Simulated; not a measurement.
CH$_{11}$AlB$_{2}$Si$_{2}$: several calculations on one system

**1. Relaxation**

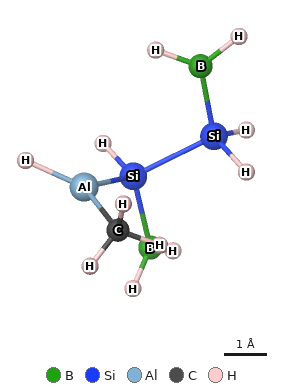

This is the input geometry for a relaxation of CH11AlB2Si2. The picture is a ball-and-stick view, seen from a free direction.

The run was meant to prepare an end point of a later path (torsion) calculation, from a guessed geometry; whether the relaxed structure still is that end point isn't judged here.

Method: RKS PBE/STO-3G.

The input:
```yaml
crystal:
  periodic: [false, false, false]
  atoms:
    - { symbol: B, position_ang: [0.951, 1.8951, -2.0015] }
    - { symbol: Si, position_ang: [1.5756, 1.0172, -0.4472] }
    - { symbol: Si, position_ang: [0.6658, -1.0262, -0.3684] }
    - { symbol: B, position_ang: [1.4314, -1.9217, 1.2247] }
    - { symbol: Al, position_ang: [-1.6439, -0.8439, -0.242] }
    - { symbol: C, position_ang: [-2.456, 0.1948, 1.2808] }
    - { symbol: H, position_ang: [0.1667, 1.3985, -2.729] }
    - { symbol: H, position_ang: [1.2849, 3.0633, -2.249] }
    - { symbol: H, position_ang: [1.2016, 1.7825, 0.8042] }
    - { symbol: H, position_ang: [3.0462, 0.9217, -0.5022] }
    - { symbol: H, position_ang: [1.0655, -1.7859, -1.535] }
    - { symbol: H, position_ang: [0.62, -2.2851, 2.0772] }
    - { symbol: H, position_ang: [2.4679, -2.0806, 1.3509] }
    - { symbol: H, position_ang: [-2.5988, -1.4799, -1.3293] }
    - { symbol: H, position_ang: [-3.1258, -0.505, 1.866] }
    - { symbol: H, position_ang: [-3.0334, 1.0664, 0.8989] }
    - { symbol: H, position_ang: [-1.6376, 0.5884, 1.941] }
basis:
  gaussian: { orbitals: STO-3G }
hamiltonian:
  xc: pbe
relax:
  f_tol: 0.015
  max_steps: 40
```

Command:
```bash
dft run input.yaml --threads 1 --pin off --max-ram 2048MiB --backend cpu --events-out ev --progress --plain --runs-dir out
```

> Where does the relaxation end?

The atom that moves furthest after the best rigid fit is H13 (1.38 Å). Largest moves by element: H 1.38 Å, Si 0.20 Å, C 0.16 Å, B 0.16 Å, Al 0.15 Å. Near-neighbour distances that change, for instance: B4–H13 1.056 → 1.181 Å, Al5–C6 2.014 → 1.921 Å, Al5–H14 1.581 → 1.516 Å, Si3–B4 1.981 → 1.920 Å. Among the angles between lasting bonds that change: B4–Si3–Al5 112.1° → 103.7°, Si3–B4–H12 115.8° → 121.4°, Si2–Si3–B4 106.5° → 111.4°. Among other motions, groups turn about B1–Si2 by about 85°, Si3–B4 by about 80°. Over 17 accepted moves (20 points after the start) the energy falls by 25.1 kcal/mol. Largest force component: 6.4 eV/Å at the start, 0.011 eV/Å at the end. The line search rejected the trial steps at points 9, 16, 19 of the run, counted from 0.

History of the run:

| step | E − E(0), kcal/mol | largest force component, eV/Å | note |
| --- | --- | --- | --- |
| 0 | 0.00 | 6.3797 |  |
| 1 | -15.40 | 1.0607 |  |
| 2 | -17.28 | 0.6392 |  |
| 3 | -18.51 | 0.3290 |  |
| 4 | -19.84 | 0.1667 |  |
| 5 | -20.71 | 0.2349 |  |
| 6 | -21.64 | 0.2055 |  |
| 7 | -22.40 | 0.1318 |  |
| 8 | -22.92 | 0.3624 |  |
| 9 | -20.67 | 1.1463 | rejected |
| 10 | -23.43 | 0.2073 |  |
| 11 | -23.83 | 0.1662 |  |
| 12 | -24.30 | 0.1537 |  |
| 13 | -24.46 | 0.5849 |  |
| 14 | -25.03 | 0.0864 |  |
| 15 | -25.05 | 0.0604 |  |
| 16 | -24.92 | 0.3443 | rejected |
| 17 | -25.11 | 0.0520 |  |
| 18 | -25.13 | 0.0441 |  |
| 19 | -25.12 | 0.1065 | rejected |
| 20 | -25.13 | 0.0110 |  |

Final geometry:

```xyz
17

B     0.8686    1.9990   -1.9120
Si    1.5901    1.1705   -0.3165
Si    0.7755   -0.9549   -0.3787
B     1.3438   -1.9672    1.1507
Al   -1.5297   -0.9311   -0.1925
C    -2.3962    0.1537    1.1346
H    -0.2368    2.4161   -1.9330
H     1.4552    2.0074   -2.9369
H     1.1090    1.7949    0.9100
H     3.0465    1.1459   -0.2686
H     1.1716   -1.5873   -1.6332
H     1.3507   -1.4950    2.2325
H     1.5964   -3.1183    1.0749
H    -2.3631   -1.7840   -1.1280
H    -3.0578   -0.4548    1.7769
H    -3.0430    0.9138    0.6602
H    -1.6999    0.6909    1.7996
```

After the run, drawn alike:

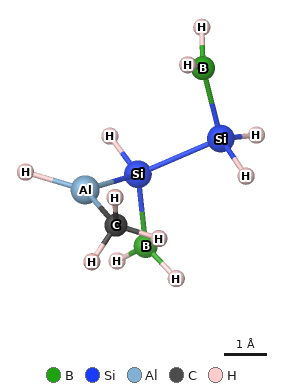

Limits of the set-up: STO-3G is a minimal basis, so the numbers are rough.

**2. Relaxation**

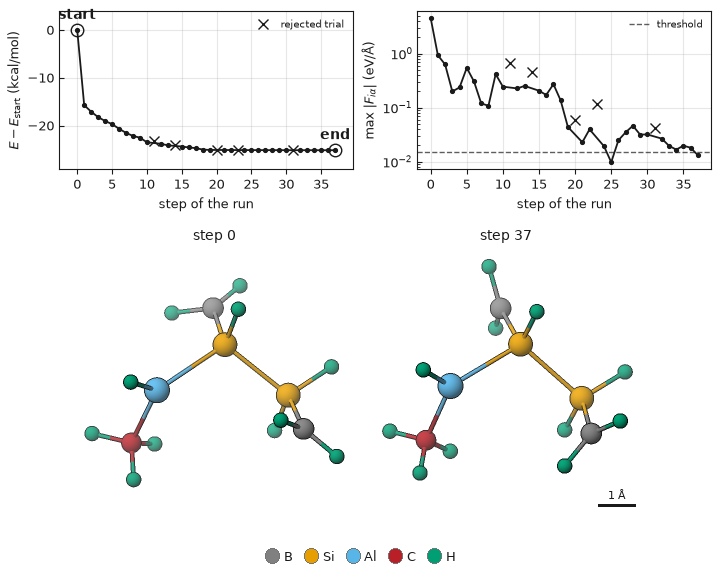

First and last geometry of a relaxation of CH$_{11}$AlB$_{2}$Si$_{2}$, with the history of the run. The picture is a ball-and-stick view, seen at a tilt.

The run was meant to prepare an end point of a later path (torsion) calculation, from a guessed geometry; whether the relaxed structure still is that end point isn't judged here.

Computed with RKS PBE/STO-3G. Settings: no spin polarisation; force threshold 0.015 eV/Å; at most 40 steps.

Did the run converge, and what did it change?

It converged. The atom that moves furthest after the best rigid fit is an H atom (1.50 Å). Largest moves by element: H 1.50 Å, C 0.20 Å, Si 0.17 Å, B 0.17 Å, Al 0.14 Å. Near-neighbour distances that change, for instance: B–H 1.056 → 1.181 Å, Al–C 2.014 → 1.920 Å, Al–H 1.581 → 1.516 Å, B–Si 1.981 → 1.920 Å. Bond angles that change, for instance: B–Si–Al 112.1° → 104.1°, Si–B–H 115.8° → 121.3°, B–Si–Si 108.6° → 103.4°. Among other motions, groups turn about B–Si by about 85°, B–Si by about 80°. The energy falls by 25.1 kcal/mol in 32 accepted moves (37 points after the start). The largest force component goes from 4.5 to 0.013 eV/Å. The line search rejected the trial steps at points 11, 14, 20, 23, 31 of the run, counted from 0. The forces were under the threshold at step 25 (counted from 0), but the run went on from there. Cost: 3 min on 1 thread of Arm Neoverse V1, with other jobs on the host, peak memory 0.16 GiB.

| step | E − E(0), kcal/mol | largest force component, eV/Å | note |
| --- | --- | --- | --- |
| 0 | 0.00 | 4.5487 |  |
| 1 | -15.71 | 0.9290 |  |
| 2 | -17.09 | 0.6280 |  |
| 3 | -18.22 | 0.1989 |  |
| 4 | -19.03 | 0.2362 |  |
| 5 | -19.68 | 0.5437 |  |
| 6 | -20.66 | 0.3047 |  |
| 7 | -21.50 | 0.1199 |  |
| 8 | -22.15 | 0.1080 |  |
| 9 | -22.51 | 0.4148 |  |
| 10 | -23.48 | 0.2441 |  |
| 11 | -23.22 | 0.6643 | rejected |
| 13 | -24.12 | 0.2522 |  |
| 14 | -24.07 | 0.4506 | rejected |
| 16 | -24.56 | 0.1715 |  |
| 17 | -24.70 | 0.2709 |  |
| 19 | -25.08 | 0.0439 |  |
| 20 | -25.08 | 0.0591 | rejected |
| 21 | -25.10 | 0.0229 |  |
| 23 | -25.07 | 0.1157 | rejected |
| 24 | -25.12 | 0.0193 |  |
| 26 | -25.12 | 0.0249 |  |
| 27 | -25.12 | 0.0350 |  |
| 28 | -25.13 | 0.0462 |  |
| 30 | -25.13 | 0.0319 |  |
| 31 | -25.13 | 0.0426 | rejected |
| 33 | -25.14 | 0.0197 |  |
| 34 | -25.14 | 0.0167 |  |
| 36 | -25.14 | 0.0181 |  |
| 37 | -25.14 | 0.0131 |  |

Limits of the set-up: STO-3G is a minimal basis, so the numbers are rough.

**3. Path**

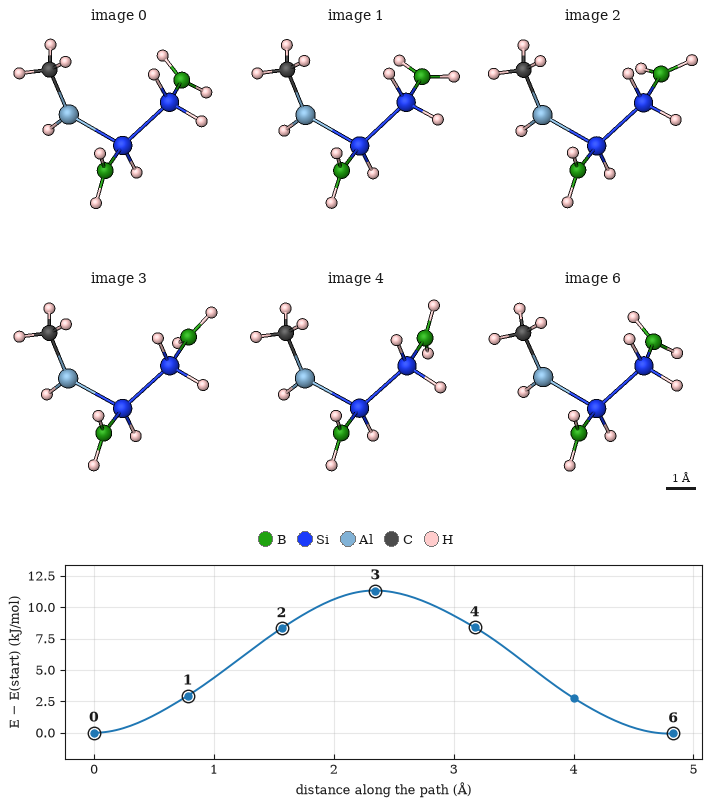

NEB run on CH₁₁AlB₂Si₂. Images are numbered from 0 (start) to 6 (end). The picture is a ball-and-stick view, seen at a tilt.

All numbers below come from RKS PBE/STO-3G.

The input:
```yaml
crystal:
  periodic: [false, false, false]
  atoms:
    - { symbol: B, position_ang: [0.865887, 2.013271, -1.898218] }
    - { symbol: Si, position_ang: [1.578608, 1.191373, -0.29538] }
    - { symbol: Si, position_ang: [0.792323, -0.944142, -0.370734] }
    - { symbol: B, position_ang: [1.355069, -1.951641, 1.163899] }
    - { symbol: Al, position_ang: [-1.515053, -0.950357, -0.212428] }
    - { symbol: C, position_ang: [-2.411451, 0.120955, 1.10575] }
    - { symbol: H, position_ang: [-0.244483, 2.416165, -1.932018] }
    - { symbol: H, position_ang: [1.464627, 2.030891, -2.915965] }
    - { symbol: H, position_ang: [1.074675, 1.807466, 0.9261] }
    - { symbol: H, position_ang: [3.034548, 1.185454, -0.229876] }
    - { symbol: H, position_ang: [1.211673, -1.569314, -1.621329] }
    - { symbol: H, position_ang: [1.342828, -1.481243, 2.246438] }
    - { symbol: H, position_ang: [1.623384, -3.099315, 1.089357] }
    - { symbol: H, position_ang: [-2.326068, -1.812305, -1.159213] }
    - { symbol: H, position_ang: [-3.072908, -0.497079, 1.73908] }
    - { symbol: H, position_ang: [-3.062268, 0.873479, 0.624713] }
    - { symbol: H, position_ang: [-1.730291, 0.665942, 1.779925] }
basis:
  gaussian: { orbitals: STO-3G }
hamiltonian:
  xc: pbe
neb:
  order_check: false
  images: 5
  f_tol: 0.05
  max_iterations: 60
  initial_path: idpp
  final_atoms:
    - { symbol: B, position_ang: [0.8287948, 2.01016104, -1.8588225] }
    - { symbol: Si, position_ang: [1.62093028, 1.17471234, -0.30165962] }
    - { symbol: Si, position_ang: [0.8022773, -0.94907535, -0.3664792] }
    - { symbol: B, position_ang: [1.33634272, -1.94574152, 1.18580517] }
    - { symbol: Al, position_ang: [-1.50775167, -0.91935055, -0.24992431] }
    - { symbol: C, position_ang: [-2.41408283, 0.12707113, 1.08088522] }
    - { symbol: H, position_ang: [1.36974729, 2.03194562, -2.90810459] }
    - { symbol: H, position_ang: [-0.28209148, 2.41271164, -1.829756] }
    - { symbol: H, position_ang: [1.1861798, 1.78196533, 0.95038285] }
    - { symbol: H, position_ang: [3.07795901, 1.14725396, -0.3112415] }
    - { symbol: H, position_ang: [1.23429132, -1.58920708, -1.60530039] }
    - { symbol: H, position_ang: [1.31274038, -1.46286943, 2.26271578] }
    - { symbol: H, position_ang: [1.60281358, -3.09462978, 1.12720004] }
    - { symbol: H, position_ang: [-2.3117117, -1.75113153, -1.2291121] }
    - { symbol: H, position_ang: [-2.95267437, -0.52579951, 1.79141432] }
    - { symbol: H, position_ang: [-3.17777419, 0.78216659, 0.62555011] }
    - { symbol: H, position_ang: [-1.74489023, 0.76941711, 1.67654771] }
```

Command:
```bash
dft run input.yaml --threads 1 --pin off --max-ram 2048MiB --backend cpu --events-out ev --progress --plain --runs-dir out
```

> What happens along the path, and what is the barrier?

The motion is a rotation about the B–Si bond by about 180°. No bond forms or breaks between the ends. Bond angles that change up to the highest image, for instance: B–Si–Si 104.1° → 116.2°, B–Si–H 114.0° → 106.0°. The two ends have nearly the same energy, and the highest point, image 3, lies 11.3 kJ/mol above the start. The band converged in 8 iterations. The largest component of the band force went from 1.9 to 0.032 eV/Å. The climbing image converged on the top of the path. Its vibrational analysis gives one imaginary mode (177i cm⁻¹), as a transition state must have.

Limits of the set-up: STO-3G is a minimal basis, so the numbers are rough.

Cost: 3.2 min on 1 thread of Arm Neoverse V1, with other jobs on the host, peak memory 0.12 GiB.
